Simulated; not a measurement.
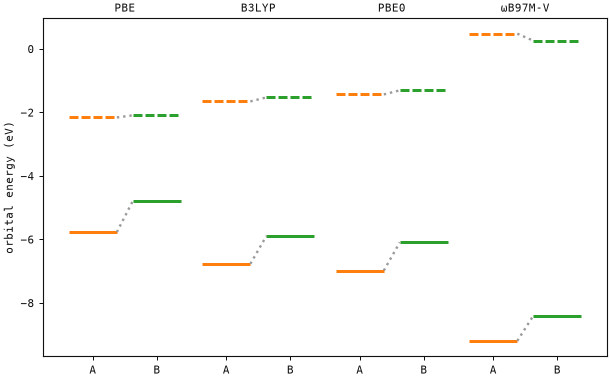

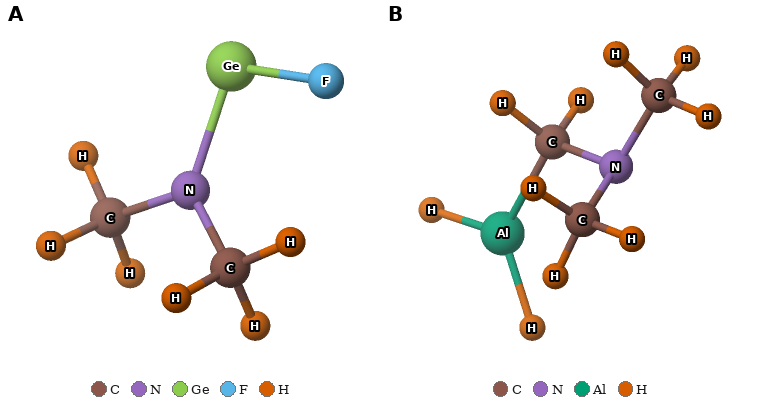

One change: A, C₂H₆FGeN (SMILES C[N](C)[Ge][F]), becomes B, C₃H₁₀AlN (SMILES CN(C)[CH2][AlH2]). GeF (bound through Ge) on N is replaced by CH₄Al (bound through C). HOMO (solid) and LUMO (dashed) computed in def2-TZVPP at PBE0-D4/def2-TZVP geometries, both minima by their frequencies, gas phase. Empty levels above zero depend strongly on the basis.

What does the change do to HOMO and LUMO?

PBE: the HOMO rises by 0.99 eV, the LUMO rises by 0.07 eV, and the separation goes from 3.61 to 2.69 eV. B3LYP: the HOMO rises by 0.88 eV, the LUMO rises by 0.13 eV, and the separation goes from 5.11 to 4.37 eV. PBE0: the HOMO rises by 0.89 eV, the LUMO rises by 0.13 eV, and the separation goes from 5.55 to 4.79 eV. ωB97M-V: the HOMO rises by 0.79 eV, the LUMO falls by 0.22 eV, and the separation goes from 9.67 to 8.66 eV.

Do the functionals agree on the effect?

Not on every direction; the HOMO shift lies between 0.79 and 0.99 eV and the LUMO shift between −0.22 and 0.13 eV, while the separations themselves differ by up to 6.1 eV between functionals.

Known limits of this run: one conformer of each flexible molecule.
